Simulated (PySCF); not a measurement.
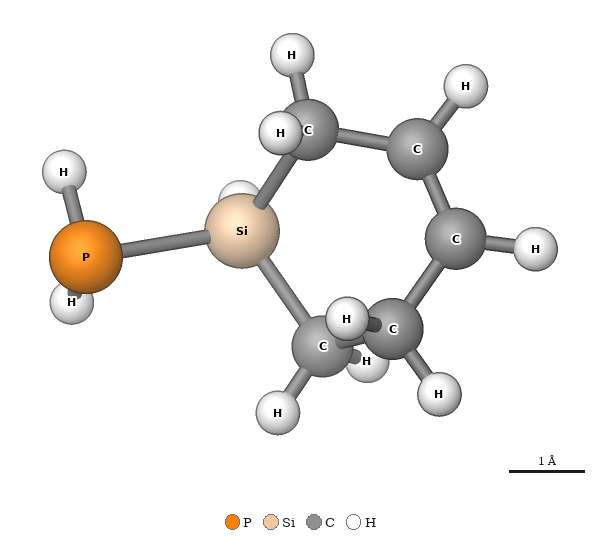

*The structure (ball-and-stick view, seen at a tilt).*

**NMR shielding calculation of C5H11PSi**

The run: NMR shielding calculation of C5H11PSi. Method and program: GIAO PBE0/pcSseg-1 NMR shielding, non-relativistic, gas phase (PySCF 2.14.0).

Some settings of this run were made unusual or wrong on purpose. The geometry comes from this level: GFN2-xTB, coordinate held.

Input:
```
{"job": {"kind": "nmr", "xc": "PBE0", "basis": "pcSseg-1", "every": 1, "scf": {"conv": 0.001, "max_cycle": 60}, "pop": false}, "charge": 0, "multiplicity": 1}
P      2.792359     0.492279    -1.098105
Si     1.119290    -0.168543     0.307443
C      0.038253     1.333718     0.790185
C     -1.358328     0.875018     1.042049
C     -1.992284     0.035572     0.236266
C     -1.346952    -0.557516    -0.977312
C     -0.083323    -1.340791    -0.596545
H      3.338853    -0.727595    -0.726114
H      3.383469     0.905864     0.087326
H      1.638544    -0.815257     1.528832
H      0.040916     2.040241    -0.044951
H      0.426888     1.866847     1.655866
H     -1.853365     1.259389     1.922879
H     -3.008645    -0.261038     0.452412
H     -2.049395    -1.215005    -1.493012
H     -1.067143     0.241381    -1.671875
H      0.360779    -1.770647    -1.494769
H     -0.367714    -2.171105     0.049627
```

The first line tells a small driver script what to run in PySCF; the rest is the geometry in Å.

Hardware: 1 CPU thread, shared host.

Run as:
```bash
OMP_NUM_THREADS=1 python <driver script> task.json out
```

Log:
```
final grid: 138984 points
cycle   1  E = -827.3910086518  dE =  7.055e-01  |g| = 4.276e-01  |ddm| = 3.818e+00
cycle   2  E = -827.3749290134  dE =  1.608e-02  |g| = 4.974e-01  |ddm| = 8.950e-01
cycle   3  E = -827.4408388174  dE = -6.591e-02  |g| = 4.448e-02  |ddm| = 5.384e-01
cycle   4  E = -827.4412784002  dE = -4.396e-04  |g| = 1.740e-02  |ddm| = 7.415e-02
converged SCF energy = -827.4412784002

GIAO shielding tensors (ppm)
atom      isotropic    diamagn.    paramagn.     s11        s22        s33       span
  0 P      676.418     966.739    -290.320    587.717    669.025    772.513    184.796
  1 Si     363.495     880.210    -516.714    335.013    367.970    387.502     52.489
  2 C      170.197     254.005     -83.808    150.800    175.040    184.750     33.950
  3 C       50.859     254.918    -204.059    -66.039     60.700    157.917    223.955
  4 C       43.995     255.276    -211.282    -75.393     49.046    158.331    233.724
  5 C      164.186     248.334     -84.148    152.960    168.167    171.430     18.470
  6 C      174.462     252.199     -77.736    161.945    178.734    182.708     20.763
  7 H       31.355      29.154       2.201     25.644     28.357     40.062     14.419
  8 H       31.342      29.089       2.252     25.394     28.468     40.163     14.769
  9 H       27.053      30.244      -3.191     23.401     24.938     32.819      9.418
 10 H       30.175      31.350      -1.174     25.855     28.383     36.288     10.433
 11 H       29.808      31.081      -1.273     24.879     28.546     35.999     11.120
 12 H       25.494      30.578      -5.084     22.507     26.686     27.288      4.781
 13 H       25.260      30.734      -5.474     22.700     26.041     27.040      4.340
 14 H       29.426      30.193      -0.767     24.265     27.227     36.785     12.520
 15 H       29.868      31.199      -1.331     26.247     27.598     35.760      9.514
 16 H       31.100      31.677      -0.577     26.285     29.379     37.636     11.350
 17 H       31.032      31.642      -0.610     26.134     28.665     38.298     12.164
```

What the run reported:

```csv
quantity,value
outcome,converged
total energy,−827.441278 hartree
HOMO,−6.93 eV
LUMO,0.18 eV
dipole moment,0.81 D
"isotropic shielding, P",676.4 ppm
"isotropic shielding, Si",363.5 ppm
"isotropic shielding, C",44.0 to 174.5 ppm
"isotropic shielding, H",25.3 to 31.4 ppm
wall time,15 s
peak memory,0.89 GiB
```

Some settings of this run were drawn to be unusual or wrong. It converged; results that depend on the unusual settings are not reference values.

Hardware used: one thread of Intel Xeon 6975P-C. The machine was shared with other jobs.
